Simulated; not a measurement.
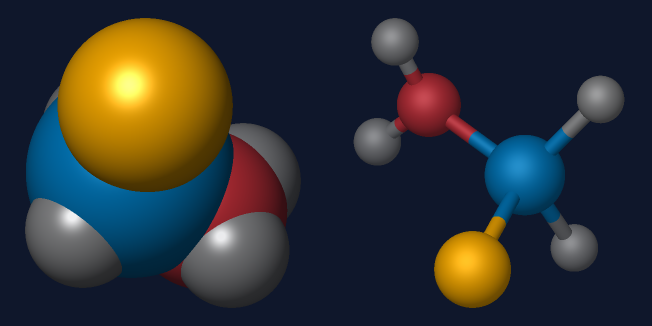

The same structure drawn twice, from different directions. Colours: silicon blue, nitrogen red, hydrogen grey, chlorine orange.

The computed structure is the end point of a PBE0-D4/def2-TZVP optimisation.

What is the molecular formula?

Answer. ClH₄NSi, 7 atoms: 1 chlorine, 4 hydrogen, 1 nitrogen and 1 silicon.

How many sets of symmetry-equivalent atoms are there?

Answer. 5: 1 Si, 1 N, 2 H, 1 Cl, 2 H.

How many bonds of each kind are drawn?

Answer. 2 N–H, 2 Si–H, 1 N–Si, 1 Cl–Si. Sticks follow a distance rule.

Which point group does it belong to?

Answer. Cs.

More results for the same structure follow; atom numbers are the same in all pictures, views and colours differ.

## Geometry

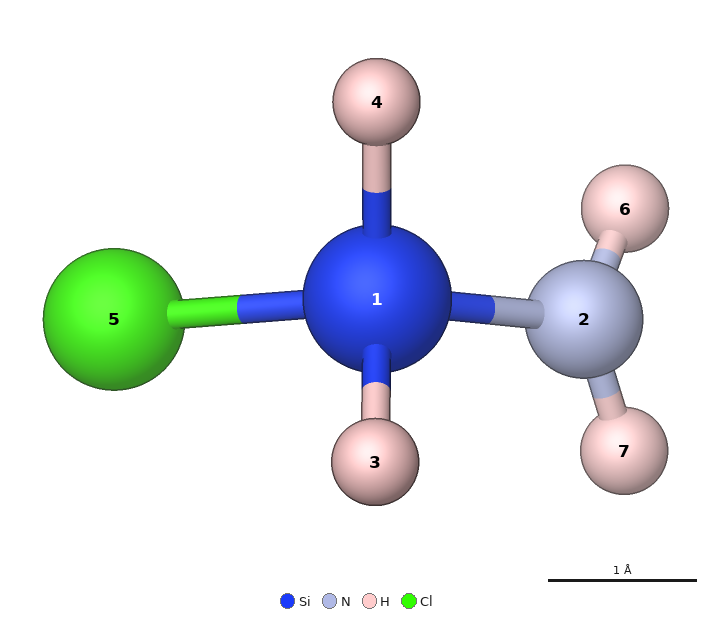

What are the angles N2–Si1–H3, N2–Si1–Cl5, H3–Si1–H4, H3–Si1–Cl5, Si1–N2–H6, H6–N2–H7?

| angle | degrees |
| --- | --- |
| N2–Si1–H3 | 108.4 |
| N2–Si1–Cl5 | 115.3 |
| H3–Si1–H4 | 113.3 |
| H3–Si1–Cl5 | 105.8 |
| Si1–N2–H6 | 120.4 |
| H6–N2–H7 | 111.2 |

## Electronic properties

Method: RKS PBE0-D4/def2-TZVP.

What does the calculation give?

- dipole moment: 2.02 D
- dispersion correction: −10.4 kJ/mol

## Vibrations

Harmonic vibrations computed with RKS PBE0-D4/def2-TZVP at a stationary point of the same level.

List the wavenumbers.

Answer. 15 modes: 233, 243, 430, 526, 536, 759, 875, 899, 912, 940, 1585, 2258, 2269, 3603, 3696 cm⁻¹.

## Charges

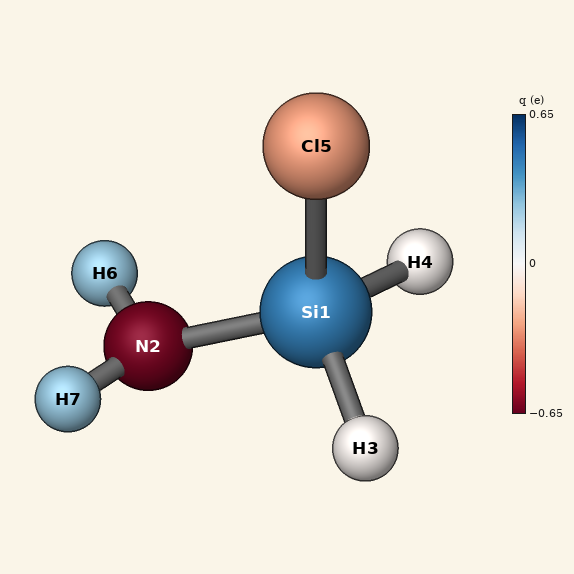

Atoms are coloured by their Mulliken charges. Method: RKS PBE0-D4/def2-TZVP.

Give the Mulliken charges atom by atom.

```tsv
atom	value (e)
Si1	0.44
N2	−0.62
H3	−0.02
H4	−0.02
Cl5	−0.27
H6	0.25
H7	0.25
```

Mulliken values depend strongly on the basis set and can even reverse the polarity of a bond.

Wall times with 7 atoms in the input: PBE0-D4/def2-TZVP relaxation, 6 s; PBE0-D4/def2-TZVP vibrational analysis, 29 s. They ran on 4 threads of Arm Neoverse V2. Launch command: `dft run in.yaml --threads 4 --pin off --events-out ev --progress --plain --max-ram 9574MiB`. This isn't a like-for-like benchmark. The hosts were shared, and the program was a development build.
